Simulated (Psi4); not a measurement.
SnHCl3O: single-point calculation

- system: SnHCl3O, SMILES [OH][Sn]([Cl])([Cl])[Cl]
- method: wB97X-D/def2-SVP, RKS, core potentials def2 (Psi4 1.11)

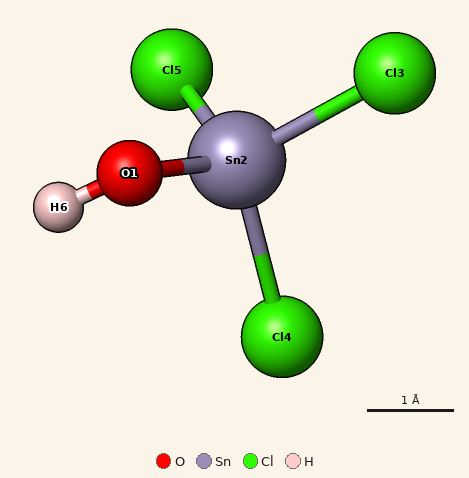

Figure 1. The structure (ball-and-stick view, seen at a tilt; atoms are numbered from 1 in the order of the input). Sticks mark near contacts.

The input (cl3hosn.py):
```python
import psi4

psi4.set_memory(1600000000)
psi4.set_num_threads(1)
psi4.core.set_output_file('run.log', False)

mol = psi4.geometry("""
O     -0.546323     0.736560     1.176187
Sn     0.379877     0.058060    -0.377313
Cl     2.059177    -1.270640     0.407887
Cl    -1.047423    -1.152240    -1.706913
Cl     1.105000     1.525900    -1.439200
H     -1.268123     1.333560     0.956187
symmetry c1
""")

psi4.set_options(dict(reference='rks'))

e, wfn = psi4.energy('wb97x-d/def2-SVP', return_wfn=True)
print('E =', round(e, 9))
```

Run on 1 thread of Intel Xeon @ 2.50GHz (Skylake/Cascade Lake), 189 GiB of memory available, shared host.

Launch command:
```bash
python cl3hosn.py
```

Output:
```
=> Loading Basis Set <=

    Name: DEF2-SVP
    Role: ORBITAL
    Keyword: BASIS

    !!!  WARNING: ECP capability is in beta. Please check occupations closely.  !!!

   => WB97X-D: Empirical Dispersion <=

    Chai and Head-Gordon Dispersion Correction

        s6 =       1.000000

         ---------------------------------------------------------
                                   SCF
                              RKS Reference
                        1 Threads,   1525 MiB Core
         ---------------------------------------------------------

  ==> Geometry <==

    Molecular point group: c1
    Full point group: C1

    Geometry (in Angstrom), charge = 0, multiplicity = 1:

       Center              X                  Y                   Z               Mass
    ------------   -----------------  -----------------  -----------------  -----------------
         O           -0.999370567631     0.783206376294     1.677472511685    15.994914619570
         SN          -0.073170567631     0.104706376294     0.123972511685   119.902201630000
         CL           1.606129432369    -1.223993623706     0.909172511685    34.968852682000
         CL          -1.500470567631    -1.105593623706    -1.205627488315    34.968852682000
         CL           0.651952432369     1.572546376294    -0.937914488315    34.968852682000
         H           -1.721170567631     1.380206376294     1.457472511685     1.007825032230

  Running in c1 symmetry.

  Rotational constants: A =      0.05445  B =      0.04710  C =      0.03766 [cm^-1]
  Rotational constants: A =   1632.42290  B =   1412.12801  C =   1129.05572 [MHz]
  Nuclear repulsion =  532.418471094208940

  Charge       = 0
  Multiplicity = 1
  Electrons    = 82
  Nalpha       = 41
  Nbeta        = 41

  ==> Algorithm <==

  SCF Algorithm Type is DF.
  DIIS enabled.
  MOM disabled.
  Fractional occupation disabled.
  Guess Type is SAD.
  Energy threshold   = 1.00e-06
  Density threshold  = 1.00e-06
  Integral threshold = 1.00e-12

  ==> Primary Basis <==

  Basis Set: DEF2-SVP
    Blend: DEF2-SVP
    Number of shells: 43
    Number of basis functions: 99
    Number of Cartesian functions: 105
    Spherical Harmonics?: true
    Max angular momentum: 2

  Core potential: DEF2-SVP
    Number of shells: 4
    Number of ECP primitives: 18
    Number of ECP core electrons: 28
    Max angular momentum: 3

  ==> DFT Potential <==

   => LibXC <=

    Version 7.1.2

   => Composite Functional: WB97X-D <=

    wB97X-D Hyb-GGA Exchange-Correlation Functional

    Deriv               =              1
    GGA                 =           TRUE
    Meta                =          FALSE

    Exchange Hybrid     =           TRUE
    MP2 Hybrid          =          FALSE

   => Exchange-Correlation Functionals <=

    1.0000   wB97X-D range-separated functional

   => Exact (HF) Exchange <=

    0.7780            HF,LR [omega = 0.2000]
    0.2220               HF

   => LibXC Density Thresholds  <==

    XC_HYB_GGA_XC_WB97X_D:  1.00E-14

   => Molecular Quadrature <=

    Radial Scheme          =       TREUTLER
    Pruning Scheme         =           NONE
    Nuclear Scheme         =       TREUTLER

    Blocking Scheme        =         OCTREE
    BS radius alpha        =              1
    Pruning alpha          =              1
    Radial Points          =             75
    Spherical Points       =            302
    Total Points           =         127538
    Total Blocks           =           1041
    Max Points             =            256
    Max Functions          =             91
    Weights Tolerance      =       1.00E-15

   => Loading Basis Set <=

    Name: (DEF2-SVP AUX)
    Role: JKFIT
    Keyword: DF_BASIS_SCF

  ==> Integral Setup <==

  DFHelper Memory: AOs need 0.151 GiB; user supplied 0.873 GiB.
  SCF_SUBTYPE=INCORE selected. In-core MEM_DF algorithm will be used.
  Using in-core AOs.

  ==> MemDFJK: Density-Fitted J/K Matrices <==

    J tasked:                   Yes
    K tasked:                   Yes
    wK tasked:                  Yes
    Omega:                2.000E-01
    Memory [MiB]:               893
    Algorithm:                 Core
    Schwarz Cutoff:           1E-12
    Mask sparsity (%):       5.3668
    Fitting Condition:        1E-10

   => Auxiliary Basis Set <=

  Basis Set: (DEF2-SVP AUX)
    Blend: DEF2-UNIVERSAL-JKFIT
    Number of shells: 191
    Number of basis functions: 697
    Number of Cartesian functions: 887
    Spherical Harmonics?: true
    Max angular momentum: 5

  Cached 100.0% of DFT collocation blocks in 0.245 [GiB].

  Minimum eigenvalue in the overlap matrix is 1.5674597509E-02.
  Reciprocal condition number of the overlap matrix is 3.9756029750E-03.
    Using symmetric orthogonalization.

  ==> Pre-Iterations <==

  SCF Guess: Superposition of Atomic Densities via on-the-fly atomic UHF (no occupation information).

   -------------------------
    Irrep   Nso     Nmo
   -------------------------
     A         99      99
   -------------------------
    Total      99      99
   -------------------------

  ==> Iterations <==

                           Total Energy        Delta E     RMS |[F,P]|

   @DF-RKS iter SAD: -1668.99405339099690   -1.66899e+03   0.00000e+00
   @DF-RKS iter   1: -1670.13100214961491   -1.13695e+00   7.27854e-03 ADIIS/DIIS
   @DF-RKS iter   2: -1670.03633085261754    9.46713e-02   9.00387e-03 ADIIS/DIIS
   @DF-RKS iter   3: -1670.34060388166699   -3.04273e-01   8.79125e-04 ADIIS/DIIS
   @DF-RKS iter   4: -1670.34386807979376   -3.26420e-03   1.44319e-04 ADIIS/DIIS
   @DF-RKS iter   5: -1670.34396375037386   -9.56706e-05   4.49157e-05 DIIS
   @DF-RKS iter   6: -1670.34397473738818   -1.09870e-05   1.58843e-05 DIIS
   @DF-RKS iter   7: -1670.34397648394724   -1.74656e-06   2.86436e-06 DIIS
   @DF-RKS iter   8: -1670.34397658764738   -1.03700e-07   7.97407e-07 DIIS
  Energy and wave function converged.

  ==> Post-Iterations <==

   Electrons on quadrature grid:
      Ntotal   =   81.9999917172 ; deviation = -8.283e-06

    Orbital Energies [Eh]
    ---------------------

    Doubly Occupied:

       1A   -101.715915     2A   -101.683723     3A   -101.681653
       4A    -19.272602     5A     -9.634266     6A     -9.591231
       7A     -9.589061     8A     -7.385783     9A     -7.378046
      10A     -7.377868    11A     -7.343352    12A     -7.341009
      13A     -7.336195    14A     -7.336126    15A     -7.334211
      16A     -7.334006    17A     -5.300351    18A     -3.642982
      19A     -3.638142    20A     -3.635363    21A     -1.243406
      22A     -1.222476    23A     -1.217063    24A     -1.208908
      25A     -1.207242    26A     -1.074592    27A     -0.986957
      28A     -0.920056    29A     -0.909854    30A     -0.645744
      31A     -0.573329    32A     -0.513117    33A     -0.512573
      34A     -0.483799    35A     -0.448777    36A     -0.437123
      37A     -0.421067    38A     -0.419574    39A     -0.416482
      40A     -0.410695    41A     -0.408366

    Virtual:

      42A      0.003657    43A      0.089076    44A      0.108676
      45A      0.129043    46A      0.168926    47A      0.209200
      48A      0.259434    49A      0.282801    50A      0.314619
      51A      0.377651    52A      0.386413    53A      0.480076
      54A      0.511124    55A      0.559498    56A      0.656144
      57A      0.664849    58A      0.712631    59A      0.737978
      60A      0.795627    61A      0.808998    62A      0.811846
      63A      0.823465    64A      0.849157    65A      0.851088
      66A      0.855130    67A      0.858872    68A      0.860226
      69A      0.873849    70A      0.889025    71A      0.889482
      72A      0.956770    73A      0.984612    74A      0.996354
      75A      1.003592    76A      1.012919    77A      1.028514
      78A      1.091884    79A      1.105805    80A      1.141994
      81A      1.153411    82A      1.157624    83A      1.260785
      84A      1.363207    85A      1.388745    86A      1.403341
      87A      1.443131    88A      1.533870    89A      1.706574
      90A      2.290948    91A      2.744263    92A      2.844254
      93A      3.035951    94A      3.037763    95A      3.772732
      96A     15.365089    97A     15.514048    98A     15.801133
      99A     52.589375

    Final Occupation by Irrep:
              A
    DOCC [    41 ]
    NA   [    41 ]
    NB   [    41 ]

  @DF-RKS Final Energy: -1670.34397658764738

   => Energetics <=

    Nuclear Repulsion Energy =            532.4184710942089396
    One-Electron Energy =               -3447.6865863007374173
    Two-Electron Energy =                1325.9238672800333916
    DFT Exchange-Correlation Energy =     -80.9975602692573489
    Empirical Dispersion Energy =          -0.0021683918950413
    VV10 Nonlocal Energy =                  0.0000000000000000
    Total Energy =                      -1670.3439765876473757

Computation Completed

Properties will be evaluated at   0.000000,   0.000000,   0.000000 [a0]

Properties computed using the SCF density matrix

 Multipole Moments:

 ------------------------------------------------------------------------------------
     Multipole            Electronic (a.u.)      Nuclear  (a.u.)        Total (a.u.)
 ------------------------------------------------------------------------------------

 L = 1.  Multiply by 2.5417464519 to convert [e a0] to [Debye]
 Dipole X            :         -3.1905990            2.9356980           -0.2549011
 Dipole Y            :          6.3620844           -5.5185618            0.8435226
 Dipole Z            :          6.0546914           -6.3865809           -0.3318894
 Magnitude           :                                                    0.9416239

 ------------------------------------------------------------------------------------

	total time  =         25 seconds =       0.42 minutes
```

Standard output:
```
E = -1670.343976588
```

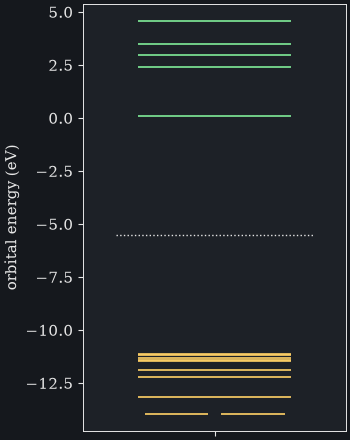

Figure 2. Orbital energies near the frontier; the dotted line parts filled from empty levels, and levels within 0.02 eV of each other stand side by side. Highest filled −11.11 eV, lowest empty 0.10 eV, 11.21 eV apart.

Key numbers:

```json
{"quantity": "outcome", "value": "converged"}
{"quantity": "total energy", "value": "−1670.343977 hartree"}
{"quantity": "dispersion energy", "value": "−0.002168 hartree"}
{"quantity": "basis functions", "value": "99"}
{"quantity": "HOMO", "value": "−11.11 eV"}
{"quantity": "LUMO", "value": "0.10 eV"}
{"quantity": "dipole moment", "value": "2.39 D"}
{"quantity": "wall time", "value": "34 s (CPU time 16 s; the host was busy)"}
{"quantity": "peak memory", "value": "0.64 GiB"}
```
